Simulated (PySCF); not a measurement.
**C5H10NPSi: density, localisation and related maps**

Input

```
{"job": {"kind": "uv", "xc": "wB97X-D", "basis": "def2-SVPD", "nstates": 8, "ntriplets": 3}, "charge": 0, "multiplicity": 1}
C     -1.814463     0.978004    -1.087311
C     -1.030097     0.164519    -0.079020
C     -0.837093     0.830631     1.162947
N     -0.682507     1.376211     2.158800
C     -1.187121    -1.333180    -0.031455
C      0.087324    -0.746928    -0.552503
Si     1.702015    -0.875143     0.424741
P      2.788447     1.042332     0.037197
H     -1.935996     0.413457    -2.009206
H     -1.292109     1.907123    -1.312810
H     -2.801223     1.224661    -0.696210
H     -1.172392    -1.815323     0.935071
H     -1.883511    -1.777041    -0.728626
H      0.200718    -0.765641    -1.631316
H      1.400594    -1.162209     1.830073
H      2.483146    -1.982084    -0.137364
H      3.843853     0.754423     0.882404
H      2.121655     1.772505     1.002937
```

Run with:

```sh
OMP_NUM_THREADS=1 python probes_run.py task.json out
```

Geometry: GFN2-xTB.

Computed with wB97X-D/def2-SVPD, SCF density, gas phase in PySCF.

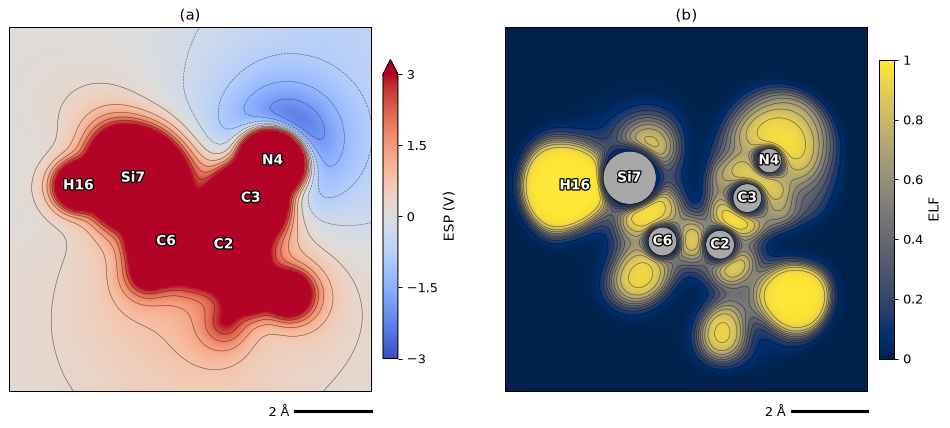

Figure 1. (a) electrostatic potential; (b) ELF on the plane of atoms C3, C2 and C6. Grey discs cover the atomic cores in the ELF map.

What does the map show?

Answer. Atoms in the plane: C, N, Si and H. C–N (1.15 Å): the ELF peaks at about 0.85 between the atoms: a multiple bond. C–C (1.42 Å): the ELF peaks at about 0.95 between the atoms: a covalent bond. C–Si (1.89 Å): the ELF peaks at about 0.95 between the atoms (a shared electron pair). C–C (1.52 Å): the ELF peaks at about 0.85 between the atoms (a shared electron pair). The ELF also peaks beside N4, away from the bonds: lone-pair regions. In this plane, outside the dense part of the molecule, the potential is most negative (−2.3 V) near N4.

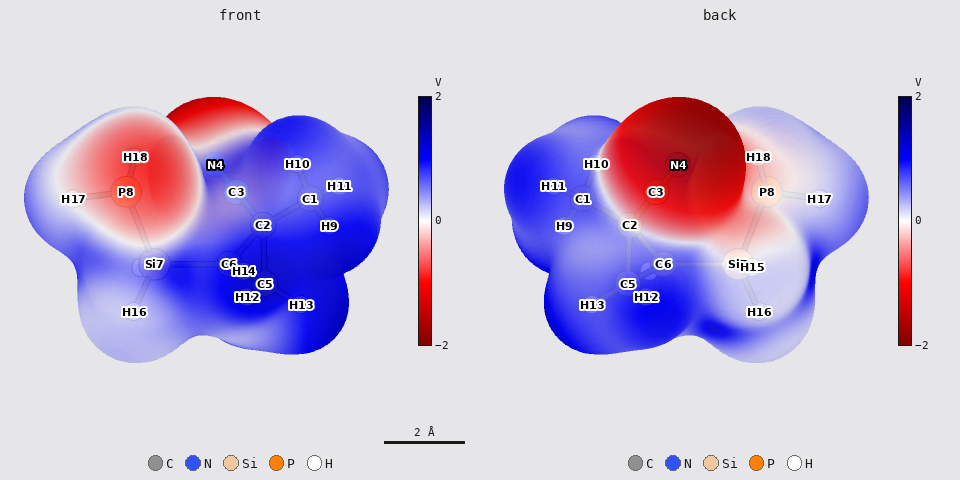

Figure 2. The molecular electrostatic potential painted on the density surface at 0.002 e/bohr³, seen from the front and from behind; red is negative and blue positive.

Where is the surface potential most negative and most positive?

Answer. The most negative region (about −1.9 V) lies over N4, the most positive (about +1.3 V) over H9, H13 and H14. N4 is a likely acceptor of a hydrogen bond.

How polar is the molecule by this calculation?

Answer. Its dipole moment is 3.73 D.

The TDDFT wB97X-D/def2-SVPD run behind this (18 atoms in its input) needed 3.1 min (wall time) on one thread of Intel Xeon at 2.5 GHz, with a peak memory of 1.1 GiB. The host was shared with other jobs, which can slow a run.
